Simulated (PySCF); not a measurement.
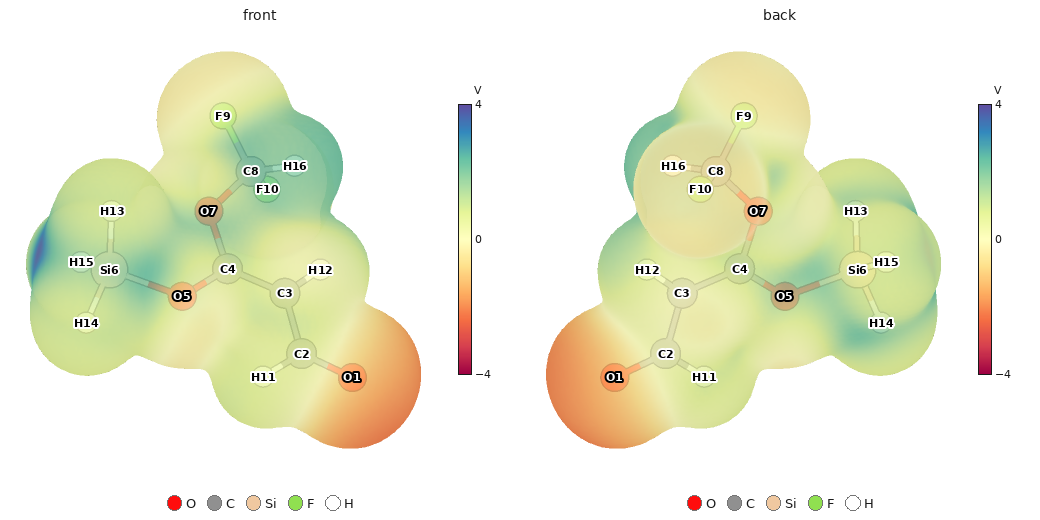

Figure. C$_{4}$H$_{6}$F$_{2}$O$_{3}$Si (SMILES O=C/C=C(\O[SiH3])OC(F)F). The electrostatic potential painted on the density surface at 0.004 e/bohr³, seen from the front and from behind; the colour scale runs from red (negative) to blue (positive).

Geometry: GFN2-xTB.

Method: PySCF 2.14.0, PBE0/pcSseg-1, SCF density, gas phase, non-relativistic.

```tsv
atom	x (Å)	y (Å)	z (Å)
O	-2.3066	-1.7548	2.4000
C	-1.9045	-0.9620	1.5860
C	-0.5835	-0.9951	0.9838
C	-0.1889	-0.0621	0.0986
O	-0.9383	0.9205	-0.3141
Si	-0.5307	2.0705	-1.4532
O	1.0598	-0.0193	-0.4915
C	2.0501	-0.8533	-0.0794
F	3.1906	-0.4080	-0.6148
F	1.8687	-2.1064	-0.5461
H	-2.5323	-0.1233	1.2342
H	0.0582	-1.8131	1.2669
H	0.6141	2.8312	-0.9637
H	-1.7928	2.7912	-1.4190
H	-0.2401	1.4060	-2.7176
H	2.1686	-0.9131	1.0184
```

**Describe the electrostatic potential map.**

The most negative region (about −2.1 V, or −48 kcal/mol for a unit charge) lies over O1, the most positive (about +3.2 V, or +74 kcal/mol for a unit charge) over Si6. O1 is a likely acceptor of a hydrogen bond.

Run time: the PBE0/pcSseg-1 NMR shielding run behind this (16 atoms in its input) took 88 s of wall time on one thread of Arm Neoverse N1, with a peak memory of 0.92 GiB. The host was shared, so the time is rough.
